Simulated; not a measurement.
**B(CN)3 (C3BN3): geometry optimisation**

The task: find the minimum of B(CN)3 (C3BN3) nearest to the start.

Computed with an electronic-structure code. Level: RKS B3LYP-D4/def2-SVP.

2 further runs of the same task are left out: 2 set aside as unsound or not needed.

### Step 1. Where the work starts

7 atoms, charge 0, spin multiplicity 1.

Atoms are counted from 1 here; the program's logs count them from 0.

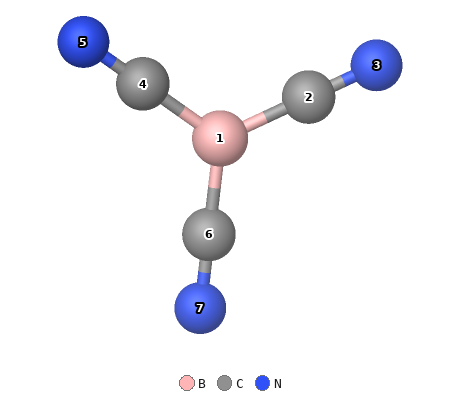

As it starts; boron pink, carbon grey, nitrogen blue; atoms are numbered from 1 in the order of the file.

Geometry (Å):

```xyz
7
charge 0, multiplicity 1
B     0.0002    0.0003    0.0007
C     1.5316    0.0153   -0.0002
N     2.7072    0.0260   -0.0010
C    -0.7788    1.3187   -0.0067
N    -1.3776    2.3304   -0.0150
C    -0.7523   -1.3335    0.0086
N    -1.3303   -2.3572    0.0137
```

### Step 2. Relaxation

The input, input.yaml:

```yaml
crystal:
  periodic: [false, false, false]
  atoms:
    - { symbol: B, position_ang: [0.000226, 0.000285, 0.000722] }
    - { symbol: C, position_ang: [1.531553, 0.015253, -0.000186] }
    - { symbol: "N", position_ang: [2.707198, 0.026046, -0.001016] }
    - { symbol: C, position_ang: [-0.778776, 1.318704, -0.006735] }
    - { symbol: "N", position_ang: [-1.377638, 2.330412, -0.01503] }
    - { symbol: C, position_ang: [-0.75228, -1.333453, 0.008588] }
    - { symbol: "N", position_ang: [-1.330293, -2.357238, 0.013656] }
basis:
  gaussian: { orbitals: def2-SVP }
hamiltonian:
  xc: { name: B3LYP }
  dispersion: d4
output:
  forces: true
relax:
  f_tol: 0.003
  max_steps: 120
```

Command:

```console
$ dft run input.yaml --threads 1 --pin off --max-ram 2560MiB --backend cpu --events-out ev --progress --plain --runs-dir out
```

The program printed:

```text
Warning: RAYON_NUM_THREADS=1 ignored (pool sized by the plan → 1); use --threads N
The last accepted step is kept in <dir> (removed where the run ends without a failure and the disk answers)
Engine: dft, aarch64-unknown-linux-gnu
Functional definition: B3LYP
  parameter a0 = 0.2
  parameter ax = 0.72
  parameter ac = 0.81
  exchange = (1 - a0 - ax)*slater_x + ax*b88_x + a0*exact_x
  correlation = (1 - ac)*vwn_rpa_c + ac*lyp_c
1139 factors; integrals over basis functions are off by at most 3.9e-4 eV
mean field evaluation 1: about -8242.5691 eV, gradient 5.3e1 eV
mean field evaluation 2: about -8217.1389 eV, gradient 1.2e2 eV
mean field evaluation 4: about -8248.9461 eV, gradient 3.7e0 eV
mean field evaluation 8: about -8249.0620 eV, gradient 8.1e-2 eV
mean field -8249.06201131 eV, -303.1474375005 hartree, gradient 3.8e-5 eV, S^2 0.000000; 0 other end points of the search recorded, 0 dependent functions left out
the calculation of the forces begins
reference -8249.06222087 eV, -303.1474452018 hartree; 22, 22 occupied and 76, 76 virtual orbitals, 1139 factors
relax step   1: F+E_penalty+E_count = -8249.32070433 eV  Δ(F+E_penalty+E_count) = +0.000e0 eV  max|allowed force component| = 1.546e0 eV/Å  Δτ_max = 0.0000 Å  (26 SCF iters, accepted)
these checks for a lower state are left out or cut short: starts, cluster_reference, orbital_swaps, neighbouring_geometries, increment
1139 factors; integrals over basis functions are off by at most 3.8e-4 eV
mean field evaluation 16: about -8248.9956 eV, gradient 1.8e0 eV
mean field -8249.09214314 eV, -303.1485448251 hartree, gradient 4.3e-6 eV, S^2 0.000000; 0 other end points of the search recorded, 0 dependent functions left out
the calculation of the forces begins
reference -8249.09235251 eV, -303.1485525190 hartree; 22, 22 occupied and 76, 76 virtual orbitals, 1139 factors
relax step   2: F+E_penalty+E_count = -8249.35204553 eV  Δ(F+E_penalty+E_count) = -3.134e-2 eV  max|allowed force component| = 9.191e-2 eV/Å  Δτ_max = 0.0153 Å  (32 SCF iters, accepted)
these checks for a lower state are left out or cut short: starts, cluster_reference, orbital_swaps, neighbouring_geometries, increment
1139 factors; integrals over basis functions are off by at most 3.8e-4 eV
mean field -8249.09224151 eV, -303.1485484400 hartree, gradient 1.0e-5 eV, S^2 0.000000; 0 other end points of the search recorded, 0 dependent functions left out
the calculation of the forces begins
reference -8249.09245087 eV, -303.1485561339 hartree; 22, 22 occupied and 76, 76 virtual orbitals, 1139 factors
relax step   3: F+E_penalty+E_count = -8249.35212479 eV  Δ(F+E_penalty+E_count) = -7.926e-5 eV  max|allowed force component| = 1.097e-2 eV/Å  Δτ_max = 0.0020 Å  (25 SCF iters, accepted)
these checks for a lower state are left out or cut short: starts, cluster_reference, orbital_swaps, neighbouring_geometries, increment
1139 factors; integrals over basis functions are off by at most 3.8e-4 eV
mean field evaluation 32: about -8249.0922 eV, gradient 2.6e-5 eV
mean field -8249.09224293 eV, -303.1485484922 hartree, gradient 2.6e-5 eV, S^2 0.000000; 0 other end points of the search recorded, 0 dependent functions left out
the calculation of the forces begins
reference -8249.09245230 eV, -303.1485561862 hartree; 22, 22 occupied and 76, 76 virtual orbitals, 1139 factors
relax step   4: F+E_penalty+E_count = -8249.35212504 eV  Δ(F+E_penalty+E_count) = -2.468e-7 eV  max|allowed force component| = 1.081e-2 eV/Å  Δτ_max = 0.0001 Å  (19 SCF iters, accepted)
these checks for a lower state are left out or cut short: starts, cluster_reference, orbital_swaps, neighbouring_geometries, increment
1139 factors; integrals over basis functions are off by at most 3.8e-4 eV
mean field -8249.09223912 eV, -303.1485483523 hartree, gradient 7.9e-6 eV, S^2 0.000000; 0 other end points of the search recorded, 0 dependent functions left out
the calculation of the forces begins
reference -8249.09244848 eV, -303.1485560460 hartree; 22, 22 occupied and 76, 76 virtual orbitals, 1139 factors
relax step   5: F+E_penalty+E_count = -8249.35213711 eV  Δ(F+E_penalty+E_count) = -1.207e-5 eV  max|allowed force component| = 5.838e-4 eV/Å  Δτ_max = 0.0021 Å  (25 SCF iters, accepted)
1139 factors; integrals over basis functions are off by at most 3.8e-4 eV
mean field -8249.09223912 eV, -303.1485483523 hartree, gradient 7.9e-6 eV, S^2 0.000000; 1 other end points of the search recorded, 0 dependent functions left out
the calculation of the forces begins
reference -8249.09244848 eV, -303.1485560460 hartree; 22, 22 occupied and 76, 76 virtual orbitals, 1139 factors
Total energy: -8249.35234646 eV, -303.1581071207 hartree
Atom 0 at     0.000037     0.000034     0.000155 Å, force    -0.000255     0.000077    -0.000325 eV/Å
Atom 1 at     1.529743     0.015165    -0.000218 Å, force    -0.000506    -0.000077     0.000052 eV/Å
Atom 2 at     2.692082     0.026589    -0.000600 Å, force    -0.000052     0.000080     0.000078 eV/Å
Atom 3 at    -0.777993     1.317175    -0.007775 Å, force     0.000320    -0.000584    -0.000049 eV/Å
Atom 4 at    -1.369246     2.317948    -0.013959 Å, force     0.000114     0.000028     0.000137 eV/Å
Atom 5 at    -0.751712    -1.332277     0.008202 Å, force     0.000357     0.000466     0.000006 eV/Å
Atom 6 at    -1.322921    -2.344625     0.014194 Å, force     0.000022     0.000010     0.000102 eV/Å
Dipole moment:     0.000046     0.000037     0.000184 e Å
```

Run time: 22 s. Hardware: 1 thread of Arm Neoverse V2, shared host; peak memory 0.2 GiB.

Relaxation path:

```tsv
step	energy from step 1 (eV)	largest force component (eV/Å)
1	0.0000	1.5456
2	-0.0313	0.0919
3	-0.0314	0.0110
4	-0.0314	0.0108
5	-0.0314	0.0006
```

Close pairs (by a distance rule), those that changed most:

```tsv
bond	before (Å)	after (Å)	change (Å)
C6–N7	1.176	1.162	-0.013
C2–N3	1.176	1.162	-0.013
C4–N5	1.176	1.162	-0.013
B1–C2	1.531	1.530	-0.002
B1–C6	1.531	1.530	-0.002
B1–C4	1.531	1.530	-0.002
```

### Step 3. Results

```
             quantity      value
        energy gained  0.0314 eV
root mean square move    0.010 Å
        dipole moment     0.00 D
```

**Reading.** Bond lengths: B1–C2 1.530 Å, B1–C4 1.530 Å, B1–C6 1.530 Å, C2–N3 1.162 Å, C4–N5 1.162 Å, C6–N7 1.162 Å. Angles: C2–B1–C4 120.0°, C2–B1–C6 120.0°, C4–B1–C6 120.0°, B1–C2–N3 180.0°, B1–C4–N5 180.0°, B1–C6–N7 180.0°. No frequencies were computed here.
